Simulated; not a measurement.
# Sc2SiS: from a guess to a relaxed structure

The task: take a trial cell of Sc2SiS to zero force and stress.

Program: an electronic-structure code. Level of theory: DFT PBE, scalar-relativistic, plane waves, PAW. These are calculated values, not measurements.

## 1. The structure to begin with

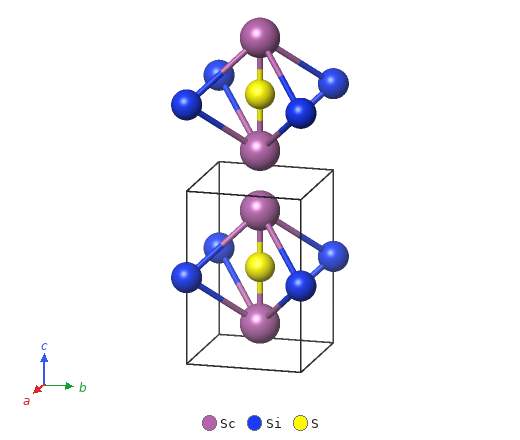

The starting structure, seen slightly off an axis (scandium pink, silicon blue, sulfur yellow). 1×1×2 cells are drawn. Atoms on the faces are drawn again on the opposite ones.

Structure file:

```
Sc Si S
1.0
     3.89131    0.00000    0.00000
     0.00000    3.89131    0.00000
     0.00000    0.00000    5.85595
Sc Si S
2 1 1
Direct
  0.50000 0.50000 0.82684
  0.50000 0.50000 0.17316
  0.00000 0.00000 0.50000
  0.50000 0.50000 0.50000
```

The cell is invented: random cell by space group and Wyckoff sites (P4/mmm, No. 123). Its size is a rough estimate.

## 2. Probe: one point on a coarse mesh

Input file input.yaml:

```yaml
crystal:
  lattice:
    - [3.89130963, 0.0, 0.0]
    - [0.0, 3.89130963, 0.0]
    - [0.0, 0.0, 5.85594708]
  atoms:
    - { symbol: Sc, position: [0.5, 0.5, 0.82684346] }
    - { symbol: Sc, position: [0.5, 0.5, 0.17315654] }
    - { symbol: Si, position: [0.0, 0.0, 0.5] }
    - { symbol: S, position: [0.5, 0.5, 0.5] }
basis:
  ecutwfc: 420
kpoints:
  mp_grid: { grid: [4, 4, 4] }
hamiltonian:
  xc: pbe
scf:
  occupations: { method: gaussian, width: 0.1 }
  lower_state_search: "off"
output:
  forces: true
  stress: true
  eigenvalues: true
```

Command:

```console
$ dft run input.yaml --threads 1 --pin off --max-ram 2560MiB --backend cpu --events-out ev --progress --plain --runs-dir out
```

Standard output, cut to the lines that bear on the results:

```text
[...]
SCF converged after 8 iterations
Free energy (F): -5802.811834 eV
[...]
E sigma→0 (E₀):  -5802.797510 eV
Entropy (-TS):   -0.028648 eV (-7.162 meV/atom)
Fermi energy:    7.963260 eV
[...]
--- Forces (eV/Å), atoms counted from 1 ---
  atom   1  Sc     0.00000000     0.00000000     5.12258503
  atom   2  Sc     0.00000000     0.00000000    -5.12258503
  atom   3  Si    -0.00000000     0.00000000     0.00000000
  atom   4  S      0.00000000    -0.00000000     0.00000000
[...]
--- Stress (GPa, compression-positive) ---
       -6.723358       0.000000       0.000000
        0.000000      -6.723358       0.000000
        0.000000       0.000000      95.951757
  P = ⅓ Tr σ = 27.5017 GPa (275.017 kbar)
--- Band table (eV; the first three rows and the last of 18) ---
  k-point 0: bands = ["-41.1693", "-40.1504", "-21.8379", "-19.5999", "-19.5999", "-18.9521", "-18.9521", "-18.2692", "-6.2683", "1.6203", "2.8724", "2.8724", "4.2887", "6.6181", "7.0730", "7.7868", "9.3521", "9.3521", "10.2382", "10.3122"]
[...]
```

Wall time 4.5 s (1 thread of AMD EPYC (Zen 3), shared host); peak memory 0.37 GiB.

From the probe: pressure 27.5 GPa, largest force 5.12 eV/Å, gap on this mesh none (metal). A cheap, loose relaxation comes first.

## 3. Coarse relaxation

input.yaml, as its differences from that of step 2:

```diff
@@ -23 +23,6 @@
   eigenvalues: true
+relax:
+  adjacent_minimum: "off"
+  f_tol: 0.04
+  max_steps: 70
+  cell: { stress_tol: 0.4 }
```

Command:

```console
$ dft run input.yaml --threads 1 --pin off --max-ram 2560MiB --backend cpu --events-out ev --progress --plain --runs-dir out
```

Standard output:

```text
Warning: RAYON_NUM_THREADS=1 ignored (pool sized by the plan → 1); use --threads N
Engine: dft, x86_64-unknown-linux-gnu
Pseudopotentials: kind: paw
Pseudopotential: Sc, paw, valence charge 11, recommended cutoff 420 eV (normal), Sc.paw
Pseudopotential: Si, paw, valence charge 4, recommended cutoff 420 eV (normal), Si.paw
Pseudopotential: S, paw, valence charge 6, recommended cutoff 420 eV (normal), S.paw
Functional definition: PBE
  parameter kappa = 0.804
  parameter beta = 0.06672455060314922
  exchange = pbe_x(kappa = kappa, mu = beta*pi^2/3)
  correlation = pbe_c(beta = beta)
Crystal: 4 atoms, lattice volume = 88.672 Å³
Basis set: ecut = 420 eV, 1771 PW (Γ), exchange–correlation on 54×54×80 points (8 copies of the dense FFT grid, shifted against one another)
Bands: 20, of which v1, the nominal top of the filled ones, is band 16 counted from 1 (15 counted from 0)
Symmetry: 16 space group operations
Space group: P4/mmm (ITA 123), of the structure as read, at distance tolerance 4.5e-5 Å
k-points: 18 of 64
Non-local potential: Sc, projectors of the file, l = 0: 3, l = 1: 2, l = 2: 3, l = 3: 1
Non-local potential: Si, projectors of the file, l = 0: 2, l = 1: 2, l = 2: 2
Non-local potential: S, projectors of the file, l = 0: 2, l = 1: 2, l = 2: 2
PAW form: soft (Blöchl's): semilocal exchange-correlation on the pseudo side does not see the compensation charge
PAW one-centre angular grid: Sc, 590 points (default); XC on 64 Gauss nodes
PAW one-centre angular grid: Si, 110 points (default); XC on 64 Gauss nodes
PAW one-centre angular grid: S, 110 points (default); XC on 64 Gauss nodes
Initial density: superposition of atomic densities (neutral atoms: chi_scale 0, normalization atom), corrected by the library's trained network
Initial wavefunctions: pseudopotential atomic-orbital guess
Functional: x = pbe(κ = 0.804, μ = 0.2195149727645171), c = pbe(β = 0.06672455060314922)
SCF iter   1: F=—  HF=-5802.995709 eV  |F-HF|=—  |Δ(HF+E_count)|=         —  Δρ=1.68e-2  dr2=8.95e-1  ethr=1.77e-3  ⟨swp⟩=5.4  Hψ=1717  notcnv=0
preconditioner: auto → Kerker (q_TF=auto, 2.302 Å⁻¹)  [metal: Δε(μ)=0.006 eV  Ē_g=6.209 eV  σ=0.100 eV  W_gap=0.03  n_scr=20 (ndim 8)  ℏωp=15.8 eV  f_vac=0.000  D(μ)=4.22/eV (n_scr^D=36)]
SCF iter   2: F=—  HF=-5802.862264 eV  |F-HF|=—  |Δ(HF+E_count)|=   1.33e-1  Δρ=8.87e-3  dr2=2.30e-1  ethr=1.77e-3  ⟨swp⟩=1.6  Hψ=532  notcnv=0
SCF iter   3: F=—  HF=-5802.816032 eV  |F-HF|=—  |Δ(HF+E_count)|=   4.62e-2  Δρ=3.54e-3  dr2=2.85e-2  ethr=7.20e-4  ⟨swp⟩=2.1  Hψ=495  notcnv=0
SCF iter   4: F=—  HF=-5802.812287 eV  |F-HF|=—  |Δ(HF+E_count)|=   3.74e-3  Δρ=1.23e-3  dr2=2.00e-3  ethr=8.92e-5  ⟨swp⟩=2.1  Hψ=554  notcnv=0
SCF iter   5: F=—  HF=-5802.812203 eV  |F-HF|=—  |Δ(HF+E_count)|=   8.37e-5  Δρ=3.68e-4  dr2=3.10e-4  ethr=6.26e-6  ⟨swp⟩=2.1  Hψ=481  notcnv=0
SCF iter   6: F=—  HF=-5802.812199 eV  |F-HF|=—  |Δ(HF+E_count)|=   4.18e-6  Δρ=1.20e-4  dr2=2.03e-5  ethr=9.68e-7  ⟨swp⟩=2.0  Hψ=441  notcnv=0
SCF iter   7: F=—  HF=-5802.811833 eV  |F-HF|=—  |Δ(HF+E_count)|=   3.66e-4  Δρ=3.60e-5  dr2=1.65e-6  ethr=6.33e-8  ⟨swp⟩=2.1  Hψ=606  notcnv=0
SCF iter   8: F=-5802.811834 eV  HF=-5802.811834 eV  |F-HF|=4.23e-8  |Δ(HF+E_count)|=   8.75e-7  Δρ=9.12e-6  dr2=8.76e-8  ethr=3.13e-10  ⟨swp⟩=3.7  Hψ=1379  notcnv=0
SCF 1 converged in 8 iterations: F = -5802.811834 eV  dr2 = 8.76e-8
relax step   1: F+E_penalty+E_count = -5802.81183417 eV  Δ(F+E_penalty+E_count) = +0.000e0 eV  max|allowed force component| = 5.123e0 eV/Å  Δτ_max = 0.0000 Å  P = +27.502 GPa  Ω = 88.672 Å³  (8 SCF iters, dr2 threshold 1.00e-7 eV, accepted)
Crystal: 4 atoms, lattice volume = 92.127 Å³
Basis set: ecut = 420 eV, 1813 PW (Γ), exchange–correlation on 54×54×80 points (8 copies of the dense FFT grid, shifted against one another)
Initial density: handed on by an earlier stage of this run
Initial wavefunctions: those handed on with the density
iter 1 solved again at ethr=1.24e-3 eV; its pass at ethr=3.10e-3 eV (dr2=3.98e-1 eV) is discarded
SCF iter   1: F=—  HF=-5805.246415 eV  |F-HF|=—  |Δ(HF+E_count)|=         —  Δρ=1.56e-2  dr2=3.97e-1  ethr=1.24e-3  ⟨swp⟩=1.0  Hψ=2334  notcnv=0
preconditioner: auto → Kerker (q_TF=auto, 2.287 Å⁻¹)  [metal: Δε(μ)=0.015 eV  Ē_g=5.836 eV  σ=0.100 eV  W_gap=0.09  n_scr=16 (ndim 8)  ℏωp=15.5 eV  f_vac=0.000  D(μ)=3.90/eV (n_scr^D=36)]
SCF iter   2: F=—  HF=-5805.167593 eV  |F-HF|=—  |Δ(HF+E_count)|=   7.88e-2  Δρ=6.73e-3  dr2=1.14e-1  ethr=1.24e-3  ⟨swp⟩=2.3  Hψ=502  notcnv=0
SCF iter   3: F=—  HF=-5805.146835 eV  |F-HF|=—  |Δ(HF+E_count)|=   2.08e-2  Δρ=2.48e-3  dr2=2.42e-2  ethr=3.56e-4  ⟨swp⟩=1.4  Hψ=464  notcnv=0
SCF iter   4: F=—  HF=-5805.143054 eV  |F-HF|=—  |Δ(HF+E_count)|=   3.78e-3  Δρ=4.27e-4  dr2=4.32e-4  ethr=7.57e-5  ⟨swp⟩=1.6  Hψ=457  notcnv=0
SCF iter   5: F=—  HF=-5805.143027 eV  |F-HF|=—  |Δ(HF+E_count)|=   2.65e-5  Δρ=1.76e-4  dr2=6.60e-5  ethr=1.35e-6  ⟨swp⟩=2.1  Hψ=474  notcnv=0
SCF iter   6: F=—  HF=-5805.142481 eV  |F-HF|=—  |Δ(HF+E_count)|=   5.46e-4  Δρ=5.38e-5  dr2=3.72e-6  ethr=2.06e-7  ⟨swp⟩=2.1  Hψ=599  notcnv=0
SCF iter   7: F=-5805.142482 eV  HF=-5805.142482 eV  |F-HF|=4.74e-8  |Δ(HF+E_count)|=   1.10e-6  Δρ=1.35e-5  dr2=2.65e-7  ethr=1.25e-9  ⟨swp⟩=6.4  Hψ=1543  notcnv=0
SCF 2 converged in 7 iterations: F = -5805.142482 eV  dr2 = 2.65e-7
relax step   2: F+E_penalty+E_count = -5805.14248205 eV  Δ(F+E_penalty+E_count) = -2.331e0 eV  max|allowed force component| = 7.285e-1 eV/Å  Δτ_max = 0.0413 Å  P = +15.170 GPa  Ω = 92.127 Å³  energy of the carried Pulay correction = -5.501e-4 eV  (7 SCF iters, dr2 threshold 4.00e-7 eV, accepted)
Crystal: 4 atoms, lattice volume = 93.892 Å³
Basis set: ecut = 420 eV, 1837 PW (Γ), exchange–correlation on 54×54×80 points (8 copies of the dense FFT grid, shifted against one another)
iter 1 solved again at ethr=2.06e-3 eV; its pass at ethr=3.10e-3 eV (dr2=6.59e-1 eV) is discarded
SCF iter   1: F=—  HF=-5806.649738 eV  |F-HF|=—  |Δ(HF+E_count)|=         —  Δρ=1.75e-2  dr2=6.67e-1  ethr=2.06e-3  ⟨swp⟩=1.0  Hψ=2207  notcnv=0
preconditioner: auto → Kerker (q_TF=auto, 2.280 Å⁻¹)  [metal: Δε(μ)=0.002 eV  Ē_g=5.979 eV  σ=0.100 eV  W_gap=0.01  n_scr=16 (ndim 8)  ℏωp=15.3 eV  f_vac=0.000  D(μ)=5.20/eV (n_scr^D=46)]
SCF iter   2: F=—  HF=-5806.560547 eV  |F-HF|=—  |Δ(HF+E_count)|=   8.92e-2  Δρ=8.58e-3  dr2=1.61e-1  ethr=2.06e-3  ⟨swp⟩=2.0  Hψ=425  notcnv=0
SCF iter   3: F=—  HF=-5806.527050 eV  |F-HF|=—  |Δ(HF+E_count)|=   3.35e-2  Δρ=1.57e-3  dr2=4.06e-3  ethr=5.04e-4  ⟨swp⟩=2.0  Hψ=487  notcnv=0
SCF iter   4: F=—  HF=-5806.526691 eV  |F-HF|=—  |Δ(HF+E_count)|=   3.59e-4  Δρ=3.95e-4  dr2=5.13e-4  ethr=1.27e-5  ⟨swp⟩=2.0  Hψ=556  notcnv=0
SCF iter   5: F=—  HF=-5806.526656 eV  |F-HF|=—  |Δ(HF+E_count)|=   3.48e-5  Δρ=1.24e-4  dr2=5.56e-5  ethr=1.60e-6  ⟨swp⟩=1.6  Hψ=385  notcnv=0
SCF iter   6: F=—  HF=-5806.526030 eV  |F-HF|=—  |Δ(HF+E_count)|=   6.26e-4  Δρ=5.52e-5  dr2=3.12e-6  ethr=1.74e-7  ⟨swp⟩=2.1  Hψ=614  notcnv=0
SCF iter   7: F=—  HF=-5806.526031 eV  |F-HF|=—  |Δ(HF+E_count)|=   8.79e-7  Δρ=1.93e-5  dr2=4.66e-7  ethr=1.25e-9  ⟨swp⟩=6.2  Hψ=1632  notcnv=0
SCF iter   8: F=-5806.526031 eV  HF=-5806.526031 eV  |F-HF|=1.92e-8  |Δ(HF+E_count)|=   7.82e-8  Δρ=5.44e-6  dr2=4.69e-8  ethr=1.25e-9  ⟨swp⟩=3.9  Hψ=1139  notcnv=0
SCF 3 converged in 8 iterations: F = -5806.526031 eV  dr2 = 4.69e-8
relax step   3: F+E_penalty+E_count = -5806.52603072 eV  Δ(F+E_penalty+E_count) = -1.384e0 eV  max|allowed force component| = 2.148e-1 eV/Å  Δτ_max = 0.0041 Å  P = +7.828 GPa  Ω = 93.892 Å³  energy of the carried Pulay correction = -8.230e-4 eV  (8 SCF iters, dr2 threshold 4.00e-7 eV, accepted)
[... from here on, the SCF cycles and remarks between the steps are left out ...]
relax step   4: F+E_penalty+E_count = -5807.48795516 eV  Δ(F+E_penalty+E_count) = -9.619e-1 eV  max|allowed force component| = 1.848e-1 eV/Å  Δτ_max = 0.0066 Å  P = +3.562 GPa  Ω = 93.255 Å³  energy of the carried Pulay correction = -7.251e-4 eV  (7 SCF iters, dr2 threshold 4.00e-7 eV, accepted)
relax step   5: F+E_penalty+E_count = -5808.17241858 eV  Δ(F+E_penalty+E_count) = -6.845e-1 eV  max|allowed force component| = 4.587e-1 eV/Å  Δτ_max = 0.0158 Å  P = +1.710 GPa  Ω = 89.798 Å³  energy of the carried Pulay correction = -1.816e-4 eV  (7 SCF iters, dr2 threshold 4.00e-7 eV, accepted)
relax step   6: F+E_penalty+E_count = -5808.56911429 eV  Δ(F+E_penalty+E_count) = -3.967e-1 eV  max|allowed force component| = 5.414e-1 eV/Å  Δτ_max = 0.0312 Å  P = +1.864 GPa  Ω = 86.113 Å³  energy of the carried Pulay correction = +4.216e-4 eV  (6 SCF iters, dr2 threshold 4.00e-7 eV, accepted)
relax step   7: F+E_penalty+E_count = -5808.71940638 eV  Δ(F+E_penalty+E_count) = -1.503e-1 eV  max|allowed force component| = 1.659e-1 eV/Å  Δτ_max = 0.0583 Å  P = +0.037 GPa  Ω = 89.281 Å³  energy of the carried Pulay correction = -9.837e-5 eV  (8 SCF iters, dr2 threshold 4.00e-7 eV, accepted)
relax step   8: F+E_penalty+E_count = -5808.74516263 eV  Δ(F+E_penalty+E_count) = -2.576e-2 eV  max|allowed force component| = 4.278e-2 eV/Å  Δτ_max = 0.0305 Å  P = +0.400 GPa  Ω = 88.422 Å³  energy of the carried Pulay correction = +4.066e-5 eV  (6 SCF iters, dr2 threshold 4.00e-7 eV, accepted)
relax step   9: F+E_penalty+E_count = -5808.74633091 eV  Δ(F+E_penalty+E_count) = -1.168e-3 eV  max|allowed force component| = 2.320e-2 eV/Å  Δτ_max = 0.0025 Å  P = -0.005 GPa  Ω = 89.165 Å³  energy of the carried Pulay correction = -7.978e-5 eV  (6 SCF iters, dr2 threshold 4.00e-7 eV, accepted)
relax step  10: F+E_penalty+E_count = -5808.83673274 eV  Δ(F+E_penalty+E_count) = -9.040e-2 eV  max|allowed force component| = 1.621e-2 eV/Å  Δτ_max = 0.0000 Å  P = +1.113 GPa  Ω = 89.165 Å³  stress off target by 3.31e0 GPa  SCF on the basis re-selected at this cell (its energy is not comparable with the rows above)  (6 SCF iters)
relax step  11: F+E_penalty+E_count = -5808.86568153 eV  Δ(F+E_penalty+E_count) = -2.895e-2 eV  max|allowed force component| = 1.717e-3 eV/Å  Δτ_max = 0.0171 Å  P = +0.340 GPa  Ω = 91.295 Å³  energy of the carried Pulay correction = -2.873e-4 eV  (7 SCF iters, dr2 threshold 4.00e-7 eV, accepted)
relax step  12: F+E_penalty+E_count = -5808.86696927 eV  Δ(F+E_penalty+E_count) = -1.288e-3 eV  max|allowed force component| = 1.119e-2 eV/Å  Δτ_max = 0.0122 Å  P = -0.194 GPa  Ω = 92.676 Å³  energy of the carried Pulay correction = -4.897e-4 eV  (6 SCF iters, dr2 threshold 4.00e-7 eV, accepted)
relax step  13: F+E_penalty+E_count = -5808.86794629 eV  Δ(F+E_penalty+E_count) = -9.770e-4 eV  max|allowed force component| = 2.816e-3 eV/Å  Δτ_max = 0.0055 Å  P = +0.003 GPa  Ω = 92.152 Å³  energy of the carried Pulay correction = -4.114e-4 eV  (6 SCF iters, dr2 threshold 4.00e-7 eV, accepted)
iter 1 solved again at ethr=6.46e-7 eV; its pass at ethr=3.10e-3 eV (dr2=2.07e-4 eV) is discarded
SCF iter   1: F=—  HF=-5808.868309 eV  |F-HF|=—  |Δ(HF+E_count)|=         —  Δρ=4.44e-5  dr2=2.47e-7  ethr=6.46e-7  ⟨swp⟩=2.9  Hψ=2590  notcnv=0
eigensolver tolerance schedule: the retry pair's looser diagonalisation over-reported the residual by 835.60 of it (diagonalisation noise at 0.21 of the residual, at the tolerance the schedule requests for it); recorded, not acted on — ethr = c·dr2/N_el stays at c = 1.0e-1
preconditioner: auto → Kerker (q_TF=auto, 2.287 Å⁻¹)  [metal: Δε(μ)=0.014 eV  Ē_g=4.829 eV  σ=0.100 eV  W_gap=0.08  n_scr=16 (ndim 8)  ℏωp=14.5 eV  f_vac=0.000  D(μ)=6.48/eV (n_scr^D=64)]
SCF iter   2: F=—  HF=-5808.868359 eV  |F-HF|=—  |Δ(HF+E_count)|=   5.04e-5  Δρ=2.35e-5  dr2=7.33e-8  ethr=7.72e-10  ⟨swp⟩=2.3  Hψ=667  notcnv=0
SCF iter   3: F=—  HF=-5808.868359 eV  |F-HF|=—  |Δ(HF+E_count)|=   2.95e-7  Δρ=2.91e-6  dr2=3.36e-9  ethr=2.29e-10  ⟨swp⟩=2.0  Hψ=590  notcnv=0
iter 4 did not close the SCF: its close was put off for the readings that it lacked (scf_convergence_deferred on its scf_iter line)
SCF iter   4: F=-5808.868359 eV  HF=-5808.868359 eV  |F-HF|=4.91e-11  |Δ(HF+E_count)|=   3.17e-9  Δρ=6.55e-7  dr2=5.63e-10  ethr=1.05e-11  ⟨swp⟩=2.6  Hψ=561  notcnv=0
iter 5 did not close the SCF: its close was put off for the readings that it lacked (scf_convergence_deferred on its scf_iter line)
SCF iter   5: F=-5808.868359 eV  HF=-5808.868359 eV  |F-HF|=6.37e-12  |Δ(HF+E_count)|=  9.28e-11  Δρ=2.26e-7  dr2=7.94e-11  ethr=1.76e-12  ⟨swp⟩=1.2  Hψ=364  notcnv=0
SCF iter   6: F=-5808.868359 eV  HF=-5808.868359 eV  |F-HF|=0.00e0  |Δ(HF+E_count)|=  3.64e-12  Δρ=4.98e-8  dr2=3.53e-12  ethr=1.00e-12  ⟨swp⟩=2.2  Hψ=917  notcnv=0
SCF 14 converged in 6 iterations: F = -5808.868359 eV  dr2 = 3.53e-12
relax step  14: F+E_penalty+E_count = -5808.86835921 eV  Δ(F+E_penalty+E_count) = -4.129e-4 eV  max|allowed force component| = 2.843e-3 eV/Å  Δτ_max = 0.0000 Å  P = +0.001 GPa  Ω = 92.152 Å³  stress off target by 5.84e-3 GPa  SCF on the basis re-selected at this cell (its energy is not comparable with the rows above)  (6 SCF iters)
basis re-selected at this cell: Δ(F+E_penalty+E_count) = -4.129e-4 eV, ΔP = -0.002 GPa vs the last step (what re-selecting the basis moved, of the pressure what is left beyond the Pulay correction that the steps carried, after the strain that the cell walked since its last selection, with what the two solves' SCF thresholds leave and, on support functions, any second-order correction that the steps lacked; it is no measure of the basis error at this ecutwfc). This SCF's stress stands 5.84e-3 GPa from its target on what of the cell is left free (relax.cell.stress_tol is 4.00e-1 GPa) and its largest allowed force component is 2.84e-3 eV/Å (relax.f_tol is 4.00e-2 eV/Å): within both
SCF converged after 6 iterations
Free energy (F): -5808.868359 eV
Harris-Foulkes:  -5808.868359 eV  (|F-HF|=0.00e0)
Internal energy: -5808.835956 eV  (E = F + TS)
E sigma→0 (E₀):  -5808.852158 eV
Entropy (-TS):   -0.032403 eV (-8.101 meV/atom)
Fermi energy:    8.391400 eV
--- Per-component energies (eV) ---
  E_band       = -366.312173
  E_kinetic    = 669.076261
  E_local      = -2096.232294  (includes V_loc(G=0)·N_el)
  E_nonlocal   = 221.994762
  E_hartree    = 735.430910
  E_xc         = -360.887682
  E_vxc        = -392.410515  (∫ρ·V_xc dr)
  E_paw        = -3023.762945  (= ΣΔE_a)
  E_vpaw       = -239.602245  (= ΣTr[D̂ρ^β])
  E_aug_tail   = 0.000029  (compensation charges beyond the density's cutoff)
  E_ewald      = -1954.454997
  E_smearing   = -0.032403  (= −TS)
  E_closure    = -0.000000  (closes the sum)
  Σ components = -5808.868359   (vs F -5808.868359, Δ=0.00e0)
--- Forces (eV/Å), atoms counted from 1 ---
  atom   1  Sc    -0.00000000     0.00000000    -0.00284317
  atom   2  Sc     0.00000000     0.00000000     0.00284317
  atom   3  Si     0.00000000    -0.00000000    -0.00000000
  atom   4  S     -0.00000000     0.00000000     0.00000000
  max |Σ_I F_I| component: 2.45e-29 eV/Å
--- Stress (GPa, compression-positive) ---
        0.003845      -0.000000      -0.000000
       -0.000000       0.003845      -0.000000
        0.000000      -0.000000      -0.005840
  P = ⅓ Tr σ = 0.0006 GPa (0.006 kbar)
--- Band table (eV; the first three rows and the last of 18) ---
  k-point 0: bands = ["-41.8449", "-41.8278", "-20.6205", "-20.4523", "-20.3800", "-20.3800", "-20.3651", "-20.3651", "-8.3062", "1.2822", "3.0256", "3.0256", "3.4716", "5.2108", "6.3809", "7.9319", "8.4780", "8.7403", "10.1531", "10.1531"]
  k-point 1: bands = ["-41.8448", "-41.8278", "-20.6146", "-20.4585", "-20.3799", "-20.3799", "-20.3652", "-20.3652", "-8.3029", "1.2109", "3.0271", "3.0271", "3.5118", "5.3246", "6.5547", "7.9965", "8.3794", "8.3809", "9.7659", "9.7659"]
  k-point 2: bands = ["-41.8447", "-41.8279", "-20.6082", "-20.4651", "-20.3798", "-20.3798", "-20.3653", "-20.3653", "-8.2995", "1.1441", "3.0287", "3.0287", "3.5495", "5.3868", "7.1973", "7.5031", "8.1456", "8.1983", "9.6116", "9.6116"]
  k-point 17: bands = ["-41.8214", "-41.8051", "-20.5759", "-20.5024", "-20.5024", "-20.4847", "-20.4847", "-20.4363", "-6.1296", "-0.1405", "-0.1405", "1.2853", "3.3274", "6.5815", "7.7853", "7.7853", "8.4989", "9.9064", "9.9064", "10.1571"]
--- Relaxed structure (12 steps of the walk, 12 accepted, 2 SCFs on fresh bases) ---
  F+E_penalty+E_count = -5808.86835921 eV   max|allowed force component| = 2.843e-3 eV/Å   (the final SCF, on the basis selected at the relaxed cell)
  cell:  # Å, volume = 92.1517 Å³
    - [3.39627311665946, -1.0503967873713778e-33, 0.0]
    - [-2.3949046752067415e-33, 3.39627311665946, 0.0]
    - [0.0, 0.0, 7.989104648247402]
  atoms:
    - { symbol: Sc, position: [0.49999999999999994, 0.49999999999999994, 0.8052567131379585] }
    - { symbol: Sc, position: [0.49999999999999994, 0.49999999999999994, 0.19474328686204176] }
    - { symbol: Si, position: [-2.6411023759215363e-34, 9.119853680552519e-35, 0.5] }
    - { symbol: S, position: [0.49999999999999994, 0.49999999999999994, 0.5] }
```

Wall time 69 s (1 thread of AMD EPYC (Zen 3), shared host); peak memory 0.39 GiB.

Relaxation path:

| step | E - E(step 1) (eV/cell) | largest force component (eV/Å) | pressure (GPa) | volume (Å³) |
| --- | --- | --- | --- | --- |
| 1 | 0.0000 | 5.1226 | 27.50 | 88.67 |
| 2 | -2.3306 | 0.7285 | 15.17 | 92.13 |
| 3 | -3.7142 | 0.2148 | 7.83 | 93.89 |
| 4 | -4.6761 | 0.1848 | 3.56 | 93.25 |
| 5 | -5.3606 | 0.4587 | 1.71 | 89.80 |
| 6 | -5.7573 | 0.5414 | 1.86 | 86.11 |
| 7 | -5.9076 | 0.1659 | 0.04 | 89.28 |
| 8 | -5.9333 | 0.0428 | 0.40 | 88.42 |
| 9 | -5.9345 | 0.0232 | 0.00 | 89.17 |
| 10 | -6.0249 | 0.0162 | 1.11 | 89.17 |
| 11 | -6.0538 | 0.0017 | 0.34 | 91.30 |
| 12 | -6.0551 | 0.0112 | -0.19 | 92.68 |
| 13 | -6.0561 | 0.0028 | 0.00 | 92.15 |
| 14 | -6.0565 | 0.0028 | 0.00 | 92.15 |

Step 1 is the start. Steps 10, 14 each repeat the geometry before them on a plane-wave basis chosen anew, so the energy can jump there without any move.

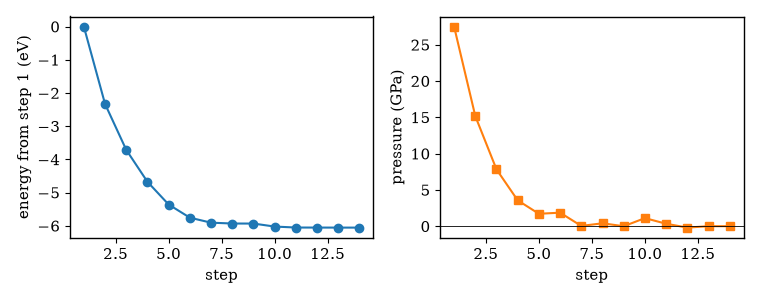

Energy and pressure along the relaxation.

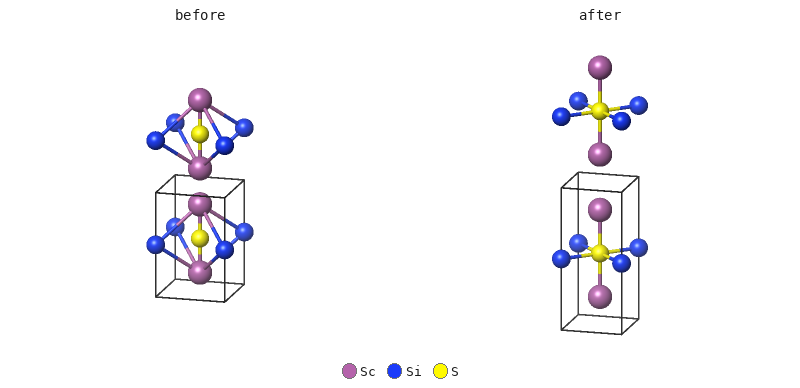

The structure before (left) and after (right) the relaxation, drawn at the same scale.

|  | before | after | change |
| --- | --- | --- | --- |
| a (Å) | 3.891 | 3.396 | -12.7 % |
| b (Å) | 3.891 | 3.396 | -12.7 % |
| c (Å) | 5.856 | 7.989 | +36.4 % |
| volume (Å³/atom) | 22.17 | 23.04 | +3.9 % |
| shortest distance (Å) | 1.914 | 2.402 | +25.5 % |
| space group (0.01 Å) | P4/mmm | P4/mmm | same |

Forces and stress were held to the start's 16 operations: a distortion of lower symmetry was not tested.

(Part 1 of 2 ends here.)
